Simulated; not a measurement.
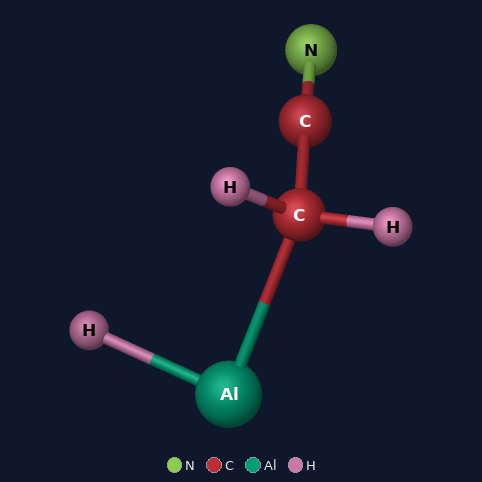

Ball-and-stick drawing of a structure.

Charge −1, singlet. The computed structure is the end point of a PBE0-D4/def2-TZVPD optimisation. No frequency run is at hand to confirm it as a minimum.

Which formula does it have?

C₂H₃AlN⁻, 7 atoms: 2 carbon, 3 hydrogen, 1 aluminium and 1 nitrogen.

How many atoms are distinct by symmetry?

7: 1 N, 1 C, 1 C, 1 Al, 1 H, 1 H, 1 H.

How many bonds of each kind are drawn?

2 C–H, 1 C–N, 1 C–C, 1 C–Al, 1 Al–H. Sticks follow a distance rule.

Give the symmetry (Schoenflies symbol).

C1.

The PBE0-D4/def2-TZVPD run behind this (7 atoms in its input) took 34 s of wall time on 2 threads of Arm Neoverse V1. The host was shared with other jobs. The program was a development build.
